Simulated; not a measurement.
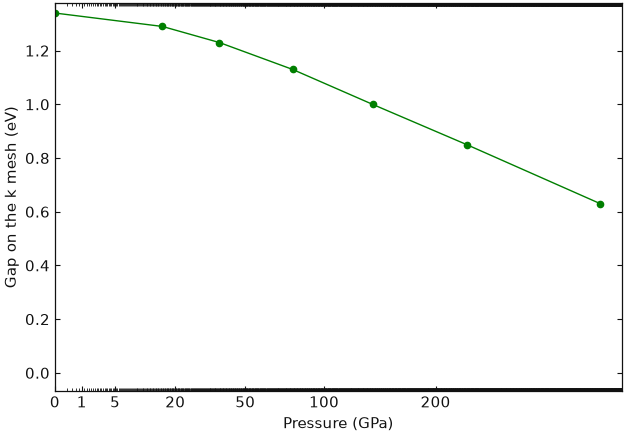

Smallest gap on the k mesh (the pressure axis goes as the square root).

System: zincblende SiC, space group F-43m (No. 216), 2 atoms in the primitive cell; at the first point, cubic a = 4.329 Å, relaxed at zero pressure beforehand. The cell is squeezed uniformly and kept in this structure, whether or not it stays the stable one. Computed with an electronic-structure code: LDA, all-electron LAPW, no spin polarisation, no spin-orbit coupling, 17×17×17 k mesh, Fermi-Dirac smearing of 0.05 eV.

> How does the gap change along the series?

The gap falls from 1.34 eV at 0 GPa to 0.63 eV at 410 GPa.

```
pressure  gap (eV)  V/V0
   0 GPa      1.34  1.00
  16 GPa      1.29  0.94
  37 GPa      1.23  0.88
  78 GPa      1.13  0.80
 139 GPa      1.00  0.72
 234 GPa      0.85  0.64
 410 GPa      0.63  0.55
```

LDA, GGA and most meta-GGA functionals understate gaps. A mesh with an odd division misses points of the zone boundary, where band edges can lie.

Time and hardware: 7 timed runs behind this (inputs of 2 atoms) took 26 to 32 s of wall time each (median 28 s), on one thread of Arm Neoverse V1. The hosts were shared, and the program was a development build.
